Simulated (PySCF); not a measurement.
# Geometry relaxation, with input and output: C₂H₈FGeN

C₂H₈FGeN, SMILES [NH2][GeH2][CH2]CF, computed with PBE0-D3(BJ)/def2-SVP geometry optimisation, gas phase (PySCF 2.14.0).

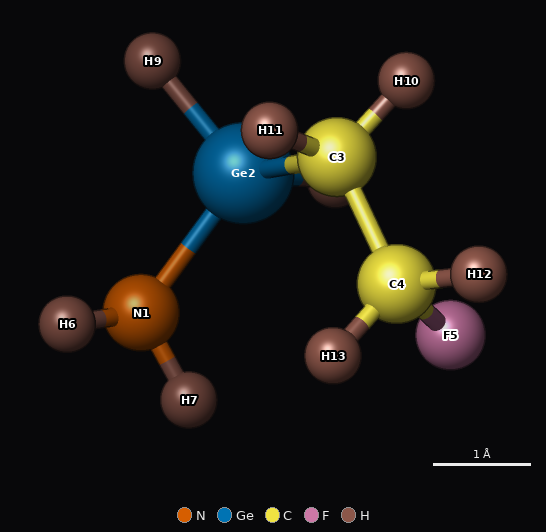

Fig. 1: The structure as given in the input (ball-and-stick view, seen at a tilt; atoms are numbered from 1 in the order of the input). Sticks mark near contacts. Bond lengths as drawn: C–C 1.49 Å, C–F 1.39 Å, C–Ge 2.02 Å, C–H 1.07 to 1.12 Å, Ge–H 1.49 to 1.51 Å, Ge–N 1.81 Å and H–N 1.01 to 1.03 Å.

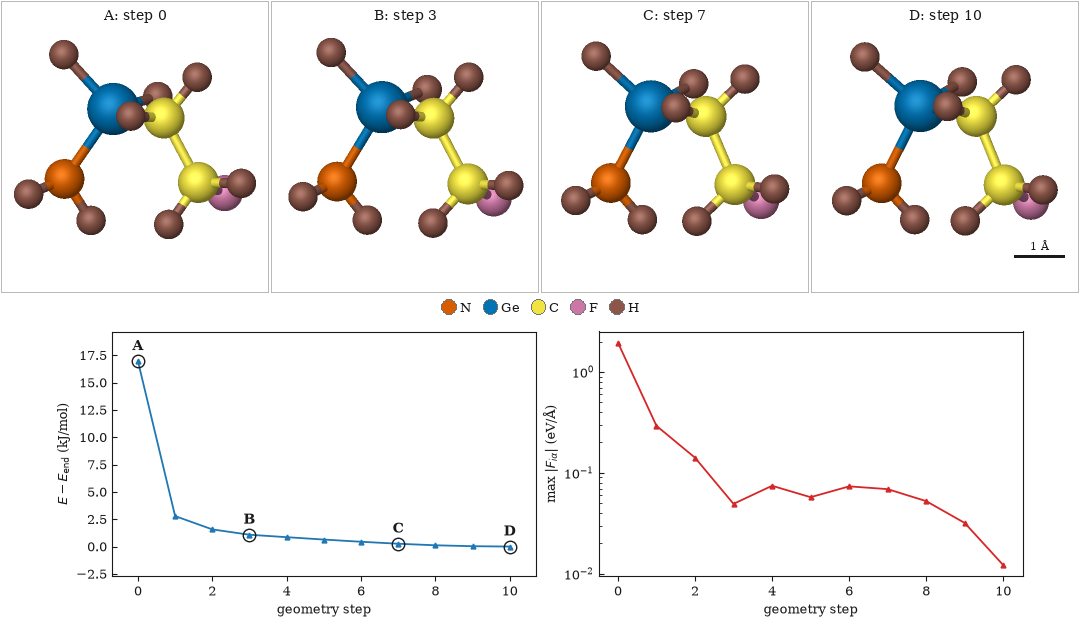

Fig. 2: Frames of the relaxation (ball-and-stick view, seen at a tilt) above the curves, on which the letters mark them (steps are counted from 0).

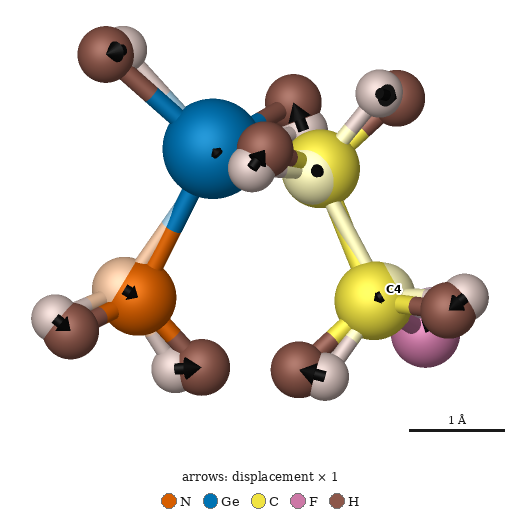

Fig. 3: Start (faint) and end (solid) with the displacements as black arrows, at true length (ball-and-stick view, seen at a tilt). The two geometries are laid on each other by the best rigid fit. H8 moves most after the best rigid fit: 0.32 Å. Largest moves by element: H 0.32 Å, F 0.19 Å, N 0.17 Å, C 0.11 Å, Ge 0.09 Å. Among the contacts that change: Ge2–H8 1.490 → 1.537 Å, Ge2–C3 2.016 → 1.981 Å, Ge2–H9 1.508 → 1.541 Å, N1–Ge2 1.806 → 1.838 Å. Among the angles that change: C3–C4–H13 115.8° → 110.7°, N1–Ge2–C3 116.2° → 112.6°, N1–Ge2–H9 103.9° → 107.2°. After 10 geometry steps the energy has fallen by 17.0 kJ/mol. The largest force component goes from 2 to 0.012 eV/Å. (Atoms are counted from 1 in the order of the input.)

The input that produced these results follows, with the program's output.

**Input**
```
{"job": {"xc": "PBE0", "basis": "def2-SVP", "d3": "d3bj", "grid": 1, "shake": 0.01, "kind": "geom"}, "charge": 0, "multiplicity": 1}
N      1.959430     0.646900    -0.511790
Ge     0.913130    -0.823070    -0.424010
C     -0.777900    -0.647380     0.659840
C     -1.452670     0.618580     0.257920
F     -1.391160     0.758700    -1.121710
H      2.334350     1.023170     0.342710
H      1.547170     1.448210    -1.020630
H      0.614440    -1.173570    -1.840740
H      1.798700    -1.860760     0.217890
H     -1.389190    -1.516750     0.495510
H     -0.552290    -0.614720     1.744630
H     -2.548590     0.604940     0.506070
H     -1.049600     1.518870     0.683990
```

The first line tells a small driver script what to run in PySCF; the rest is the geometry in Å.

Launch command:
```bash
OMP_NUM_THREADS=1 python <driver script> task.json out
```

**What the program printed**
```
step   0  E = -2311.67076318  max force = 0.037927
step   1  E = -2311.67616039  max force = 0.005686
step   2  E = -2311.67662438  max force = 0.002748
step   3  E = -2311.67681039  max force = 0.000959
step   4  E = -2311.67689514  max force = 0.001449
step   5  E = -2311.67697808  max force = 0.001117
step   6  E = -2311.67705489  max force = 0.001429
step   7  E = -2311.67712373  max force = 0.001342
step   8  E = -2311.67717780  max force = 0.001021
step   9  E = -2311.67720952  max force = 0.000620
step  10  E = -2311.67722206  max force = 0.000238
optimisation converged
```

**Trajectory as extended XYZ (Å, eV, eV/Å), 8 of the 11 frames kept, from step=0 to step=10**
```
13
Properties=species:S:1:pos:R:3:forces:R:3 step=0 energy=-62903.76549
N     1.9594    0.6469   -0.5118   -0.1999   1.4507  -0.7714
Ge    0.9131   -0.8231   -0.4240   -0.5584  -0.0944   0.8900
C    -0.7779   -0.6474    0.6598    1.4208   0.6382   0.3956
C    -1.4527    0.6186    0.2579   -1.9503  -0.5159  -0.6924
F    -1.3912    0.7587   -1.1217    0.0910   0.1317  -0.1349
H     2.3344    1.0232    0.3427    0.1998  -0.0297   0.4978
H     1.5472    1.4482   -1.0206    0.2474  -0.6650   0.2447
H     0.6144   -1.1736   -1.8407   -0.2880  -0.2918  -0.7772
H     1.7987   -1.8608    0.2179    0.2759  -0.5476   0.3140
H    -1.3892   -1.5168    0.4955   -0.5633  -0.6882  -0.2688
H    -0.5523   -0.6147    1.7446    0.1055  -0.0688  -0.2314
H    -2.5486    0.6049    0.5061    0.5512   0.0313   0.0084
H    -1.0496    1.5189    0.6840    0.6683   0.6495   0.5257
13
Properties=species:S:1:pos:R:3:forces:R:3 step=1 energy=-62903.91235
N     1.9120    0.7507   -0.5229   -0.1763  -0.2924   0.0745
Ge    0.9642   -0.8392   -0.4156    0.1318   0.0532  -0.0705
C    -0.7093   -0.6445    0.6202   -0.1425  -0.1722  -0.0519
C    -1.4600    0.6094    0.2372    0.1905   0.2079   0.1106
F    -1.4065    0.8055   -1.1307   -0.0347  -0.0021  -0.0270
H     2.2174    1.1157    0.3788   -0.0428  -0.0244  -0.0947
H     1.3262    1.4519   -0.9708    0.0816   0.1468  -0.0162
H     0.6373   -1.2612   -1.8670    0.0631   0.0181   0.1747
H     1.8538   -1.9063    0.2736   -0.0605   0.1477  -0.0600
H    -1.3296   -1.5437    0.4434    0.0990   0.0908   0.0072
H    -0.4708   -0.6245    1.6949    0.0017  -0.0073   0.0256
H    -2.5202    0.5675    0.5317   -0.0803  -0.0028  -0.0123
H    -1.0117    1.5043    0.7151   -0.0307  -0.1634  -0.0600
13
Properties=species:S:1:pos:R:3:forces:R:3 step=3 energy=-62903.93004
N     1.8912    0.7435   -0.5250   -0.0493   0.0454   0.0082
Ge    0.9567   -0.8359   -0.4048    0.0002   0.0310   0.0072
C    -0.7340   -0.6633    0.6066    0.0169   0.0225   0.0262
C    -1.4565    0.6128    0.2441   -0.0252  -0.0362  -0.0008
F    -1.3957    0.8345   -1.1206   -0.0007  -0.0051  -0.0110
H     2.1945    1.1244    0.3672    0.0283  -0.0032   0.0082
H     1.3767    1.4690   -1.0207    0.0167  -0.0280  -0.0054
H     0.6735   -1.2974   -1.8398   -0.0149  -0.0319  -0.0319
H     1.8585   -1.8529    0.3181    0.0333  -0.0084   0.0321
H    -1.3484   -1.5553    0.4071   -0.0357  -0.0018  -0.0373
H    -0.5067   -0.6610    1.6850   -0.0043  -0.0288  -0.0050
H    -2.5227    0.5914    0.5291    0.0176   0.0043   0.0054
H    -0.9843    1.4758    0.7416    0.0172   0.0403   0.0042
13
Properties=species:S:1:pos:R:3:forces:R:3 step=4 energy=-62903.93235
N     1.8803    0.7452   -0.5214    0.0053   0.0745   0.0087
Ge    0.9566   -0.8366   -0.3960   -0.0029  -0.0179   0.0065
C    -0.7452   -0.6713    0.5988    0.0369   0.0407   0.0270
C    -1.4521    0.6156    0.2444   -0.0266  -0.0342  -0.0155
F    -1.3862    0.8449   -1.1193    0.0012  -0.0097  -0.0004
H     2.1869    1.1360    0.3651    0.0213  -0.0093   0.0047
H     1.3871    1.4695   -1.0382   -0.0180  -0.0323  -0.0059
H     0.6895   -1.3200   -1.8280   -0.0074  -0.0193  -0.0187
H     1.8666   -1.8328    0.3481    0.0129  -0.0064   0.0209
H    -1.3646   -1.5555    0.3811   -0.0308   0.0007  -0.0366
H    -0.5270   -0.6839    1.6790   -0.0163  -0.0268  -0.0038
H    -2.5191    0.6049    0.5263    0.0126   0.0051   0.0114
H    -0.9699    1.4696    0.7480    0.0118   0.0349   0.0017
13
Properties=species:S:1:pos:R:3:forces:R:3 step=6 energy=-62903.93669
N     1.8474    0.7540   -0.5065    0.0735   0.0138  -0.0285
Ge    0.9683   -0.8477   -0.3570   -0.0086  -0.0471   0.0133
C    -0.7735   -0.6886    0.5713    0.0272   0.0187   0.0021
C    -1.4294    0.6287    0.2352    0.0051   0.0137  -0.0129
F    -1.3456    0.8701   -1.1260   -0.0056  -0.0073   0.0099
H     2.1603    1.1776    0.3615   -0.0083  -0.0021   0.0037
H     1.3677    1.4506   -1.0689   -0.0490   0.0081   0.0124
H     0.7546   -1.3930   -1.7790    0.0152   0.0058   0.0173
H     1.8876   -1.7851    0.4538   -0.0206   0.0069  -0.0069
H    -1.4113   -1.5399    0.2831    0.0104   0.0065  -0.0111
H    -0.6058   -0.7546    1.6582   -0.0308  -0.0082   0.0054
H    -2.4976    0.6531    0.5103   -0.0056   0.0026   0.0101
H    -0.9197    1.4605    0.7520   -0.0027  -0.0114  -0.0150
13
Properties=species:S:1:pos:R:3:forces:R:3 step=7 energy=-62903.93857
N     1.8341    0.7579   -0.4987    0.0690  -0.0283  -0.0500
Ge    0.9790   -0.8557   -0.3308   -0.0155  -0.0224   0.0168
C    -0.7857   -0.6943    0.5547    0.0077   0.0004  -0.0136
C    -1.4160    0.6367    0.2244    0.0101   0.0211  -0.0027
F    -1.3242    0.8798   -1.1358   -0.0051  -0.0020   0.0068
H     2.1455    1.1986    0.3610   -0.0182   0.0042   0.0093
H     1.3388    1.4351   -1.0711   -0.0353   0.0270   0.0237
H     0.7981   -1.4319   -1.7455    0.0169   0.0067   0.0204
H     1.8946   -1.7640    0.5159   -0.0168   0.0086  -0.0089
H    -1.4288   -1.5272    0.2264    0.0201   0.0023   0.0026
H    -0.6559   -0.7867    1.6447   -0.0212   0.0015   0.0066
H    -2.4841    0.6792    0.4978   -0.0072   0.0008   0.0041
H    -0.8926    1.4581    0.7449   -0.0045  -0.0198  -0.0151
13
Properties=species:S:1:pos:R:3:forces:R:3 step=9 energy=-62903.94090
N     1.8328    0.7606   -0.4908    0.0071  -0.0214  -0.0319
Ge    0.9946   -0.8627   -0.2968   -0.0098   0.0094   0.0059
C    -0.7963   -0.6954    0.5336   -0.0166  -0.0085  -0.0124
C    -1.4061    0.6441    0.2003    0.0029  -0.0007   0.0056
F    -1.3061    0.8833   -1.1593    0.0023   0.0025  -0.0034
H     2.1298    1.2115    0.3692   -0.0071   0.0015   0.0145
H     1.2954    1.4219   -1.0458    0.0042   0.0184   0.0126
H     0.8566   -1.4754   -1.7000    0.0040  -0.0048   0.0030
H     1.8980   -1.7404    0.5912    0.0038   0.0041   0.0050
H    -1.4340   -1.5159    0.1666    0.0041  -0.0022   0.0067
H    -0.7157   -0.8062    1.6268    0.0088   0.0056   0.0001
H    -2.4742    0.7021    0.4723   -0.0012  -0.0011  -0.0075
H    -0.8721    1.4580    0.7207   -0.0025  -0.0028   0.0018
13
Properties=species:S:1:pos:R:3:forces:R:3 step=10 energy=-62903.94124
N     1.8368    0.7613   -0.4891   -0.0097   0.0010  -0.0072
Ge    0.9968   -0.8616   -0.2927   -0.0020   0.0066  -0.0016
C    -0.7974   -0.6948    0.5305   -0.0122  -0.0038  -0.0051
C    -1.4084    0.6432    0.1933   -0.0001  -0.0046   0.0015
F    -1.3042    0.8816   -1.1660    0.0038   0.0009  -0.0028
H     2.1277    1.2089    0.3753    0.0020  -0.0025   0.0073
H     1.2939    1.4254   -1.0361    0.0076   0.0029   0.0032
H     0.8658   -1.4808   -1.6933    0.0006  -0.0052  -0.0015
H     1.8980   -1.7347    0.6019    0.0051   0.0020   0.0070
H    -1.4312   -1.5180    0.1631   -0.0035  -0.0017   0.0033
H    -0.7206   -0.8029    1.6242    0.0108   0.0034  -0.0013
H    -2.4774    0.7001    0.4619    0.0000  -0.0018  -0.0075
H    -0.8770    1.4580    0.7148   -0.0025   0.0027   0.0046
```

**Results in brief**

| quantity | value |
| --- | --- |
| outcome | converged |
| total energy | −2311.677222 hartree |
| dipole moment | 2.59 D |
| point group | C1 |
| hardware | 1 CPU thread, shared host |
| wall time | 99 s |
| peak memory | 0.5 GiB |

Hardware used: one thread of Arm Neoverse V1. The machine was shared with other jobs.
